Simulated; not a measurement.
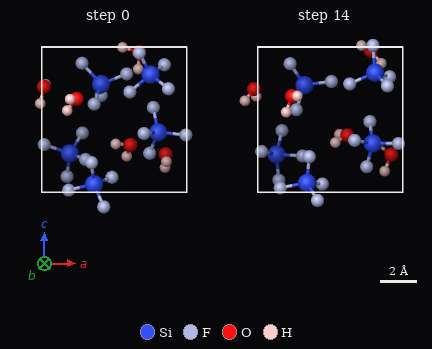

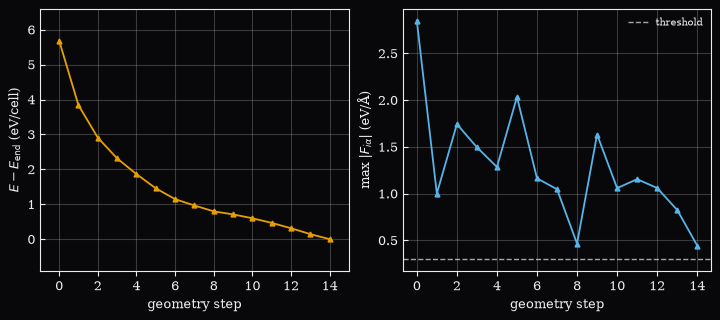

First and last geometry of a relaxation of an amorphous cell of composition SiH2OF4, with the history of the run. Style: ball-and-stick. Shown: the cell of the calculation, along the b axis.

The cell holds 5 SiF4 + 5 H2O. The run prepares the start of a later molecular dynamics calculation, from a guessed geometry.

Theory: DFT r2SCAN-D3(BJ), scalar-relativistic, plane waves, PAW.

The input:
```yaml
crystal:
  lattice:
    - [8.123096, 0.0, 0.0]
    - [0.0, 8.123096, 0.0]
    - [0.0, 0.0, 8.123096]
  atoms:
    - { symbol: Si, position: [0.8029444, 0.4364047, 0.4123281] }
    - { symbol: F, position: [0.7440076, 0.5529662, 0.2680296] }
    - { symbol: F, position: [0.7692847, 0.5228637, 0.5834247] }
    - { symbol: F, position: [0.7049927, 0.2684145, 0.4041447] }
    - { symbol: F, position: [0.9934924, 0.4013743, 0.3937134] }
    - { symbol: Si, position: [0.4095874, 0.5504404, 0.7438814] }
    - { symbol: F, position: [0.5861939, 0.5090536, 0.8144469] }
    - { symbol: F, position: [0.3623293, 0.420434, 0.606961] }
    - { symbol: F, position: [0.2788795, 0.5433811, 0.8879224] }
    - { symbol: F, position: [0.410947, 0.7288927, 0.6661955] }
    - { symbol: Si, position: [0.1943956, 0.7882215, 0.2668917] }
    - { symbol: F, position: [0.3025129, 0.6318402, 0.2252055] }
    - { symbol: F, position: [0.0183838, 0.731179, 0.3272917] }
    - { symbol: F, position: [0.2809509, 0.8913427, 0.4074491] }
    - { symbol: F, position: [0.1757348, 0.898524, 0.1076206] }
    - { symbol: Si, position: [0.7497757, 0.1908045, 0.8097928] }
    - { symbol: F, position: [0.8456774, 0.3459659, 0.8776898] }
    - { symbol: F, position: [0.6727208, 0.0919028, 0.9586659] }
    - { symbol: F, position: [0.6076922, 0.2494802, 0.6904126] }
    - { symbol: F, position: [0.8730123, 0.0758691, 0.712403] }
    - { symbol: Si, position: [0.3607829, 0.1990157, 0.0549132] }
    - { symbol: F, position: [0.4847474, 0.3412559, 0.1026911] }
    - { symbol: F, position: [0.3435859, 0.0751355, 0.2040444] }
    - { symbol: F, position: [0.1866784, 0.2757499, 0.0139048] }
    - { symbol: F, position: [0.42812, 0.1039218, -0.1009876] }
    - { symbol: O, position: [0.6111582, 0.794314, 0.3253711] }
    - { symbol: H, position: [0.5856658, 0.8811934, 0.2477868] }
    - { symbol: H, position: [0.5102838, 0.7310929, 0.3320521] }
    - { symbol: O, position: [0.0159147, 0.6366298, 0.7269603] }
    - { symbol: H, position: [0.0272177, 0.754146, 0.7436755] }
    - { symbol: H, position: [-0.0094835, 0.6263105, 0.6109187] }
    - { symbol: O, position: [0.6715107, 0.7331492, 0.965127] }
    - { symbol: H, position: [0.665828, 0.755743, 0.8481893] }
    - { symbol: H, position: [0.5577101, 0.7173488, 0.9970169] }
    - { symbol: O, position: [0.8540068, 0.9883441, 0.2615283] }
    - { symbol: H, position: [0.8499817, 1.0636251, 0.1691499] }
    - { symbol: H, position: [0.8596413, 0.8806189, 0.2107273] }
    - { symbol: O, position: [0.2409509, 0.0802848, 0.6433262] }
    - { symbol: H, position: [0.1762714, 0.13939, 0.5624538] }
    - { symbol: H, position: [0.1967174, -0.0304025, 0.6403366] }
basis:
  ecutwfc: 500.0
kpoints:
  mp_grid: { grid: [1, 1, 1] }
hamiltonian:
  xc: r2scan
  dispersion: d3bj
scf:
  occupations: { method: fermi_dirac, width: 0.02 }
  lower_state_search: "off"
relax:
  f_tol: 0.3
  max_steps: 15
  adjacent_minimum: "off"
```

Run as
```bash
dft run input.yaml --threads 2 --pin off --max-ram 5120MiB --backend cpu --events-out ev --progress --plain --runs-dir out
```

Did the run converge, and what did it change?

Answer. The relaxation stopped without meeting its thresholds, so the last structure isn't shown to be converged. It used up its limit of 15 steps. The atom that moves furthest is H33 (1.55 Å roughly along [3 0 1]). By element the largest moves are H 1.55 Å, F 1.26 Å, O 1.06 Å, Si 0.86 Å. The lattice vectors keep their values. Among the contacts that change: Si11–O35 3.208 → 1.930 Å, Si11–F12 1.581 → 1.628 Å, O35–H36 0.969 → 1.002 Å, Si16–F17 1.581 → 1.558 Å. New near contacts form: Si11–O35 (3.21 → 1.93 Å). Bond angles that change, for instance: F12–Si11–F15 109.5° → 93.7°, F12–Si11–F14 109.5° → 95.3°, F12–Si11–F13 109.5° → 95.8°. Over 14 geometry steps the energy falls by 5.689 eV per cell of the calculation. Largest force component: 2.9 eV/Å at the start, 0.44 eV/Å at the end. The run took 5.8 min on 2 threads of Arm Neoverse V1, on a shared host, peak memory 1.4 GiB.

| step | E − E(0), meV/atom | largest force component, eV/Å |
| --- | --- | --- |
| 0 | 0.00 | 2.8503 |
| 1 | -46.27 | 1.0010 |
| 2 | -69.51 | 1.7434 |
| 3 | -84.38 | 1.4955 |
| 4 | -95.61 | 1.2842 |
| 5 | -105.80 | 2.0338 |
| 6 | -113.55 | 1.1637 |
| 7 | -118.10 | 1.0469 |
| 8 | -122.30 | 0.4651 |
| 9 | -124.47 | 1.6325 |
| 10 | -127.25 | 1.0588 |
| 11 | -130.56 | 1.1546 |
| 12 | -134.40 | 1.0598 |
| 13 | -138.62 | 0.8252 |
| 14 | -142.23 | 0.4440 |

Limits of the set-up: the periodic images lie only 8.1 Å apart, so the values are limited by the cell's size.
